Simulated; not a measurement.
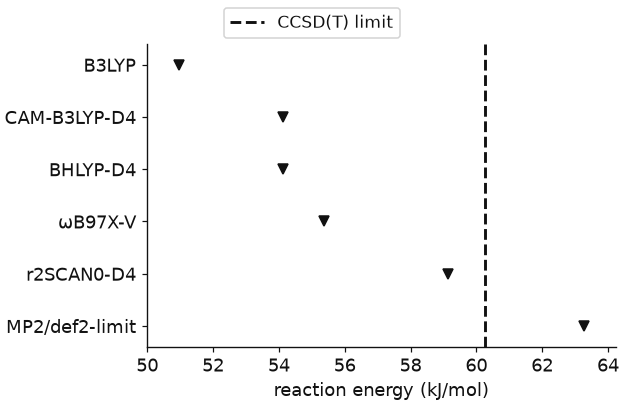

Electronic reaction energy of C₂H₇ClOSi (OCC[SiH2]Cl) + NH₃ (N) → CH₆ClNSi (NC[SiH2]Cl) + CH₄O (CO) (SMILES in brackets) at several levels (functionals in def2-TZVPP unless a basis is named), isolated molecules at PBE0-D4 triple-zeta geometries, minima by their frequencies, no zero-point or thermal terms. The line is frozen-core CCSD(T) at the basis limit (MP2 extrapolated from triple and quadruple zeta, plus CCSD(T) less MP2 in a smaller set). No dispersion term is added to B3LYP.

Q: Which level comes closest to the line (CCSD(T) limit), and which misses most?

A: Closest r2SCAN0-D4 (59.1 kJ/mol), against 60.3 kJ/mol; farthest B3LYP (51.0 kJ/mol).

Q: Give the values.

A:
| level | kJ/mol | less CCSD(T) limit |
| --- | --- | --- |
| B3LYP | 51.0 | −9.3 |
| CAM-B3LYP-D4 | 54.1 | −6.1 |
| BHLYP-D4 | 54.1 | −6.1 |
| ωB97X-V | 55.4 | −4.9 |
| r2SCAN0-D4 | 59.1 | −1.1 |
| MP2/def2-limit | 63.3 | 3.0 |
| CCSD(T) limit | 60.3 | 0.0 |

Known limits of this run: one conformer of each flexible molecule.
